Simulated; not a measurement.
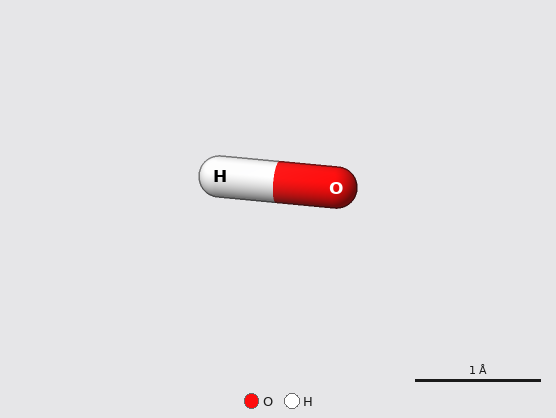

Rendered structure (stick style). Every bond is drawn as one stick, whatever its order.

Charge −1, singlet. The geometry was computed by an optimisation with PBE0-D4/def2-TZVPD. No frequency run is at hand to confirm it as a minimum.

### Which formula does it have?

HO⁻, 2 atoms: 1 hydrogen and 1 oxygen.

### Give the symmetry (Schoenflies symbol).

C∞v.

### Count the bonded pairs by element.

1 O–H. Sticks follow a distance rule.

Timing: the PBE0-D4/def2-TZVPD relaxation behind this (2 atoms in its input) needed 0.45 s on 2 threads (processor not recorded). The program was a development build.
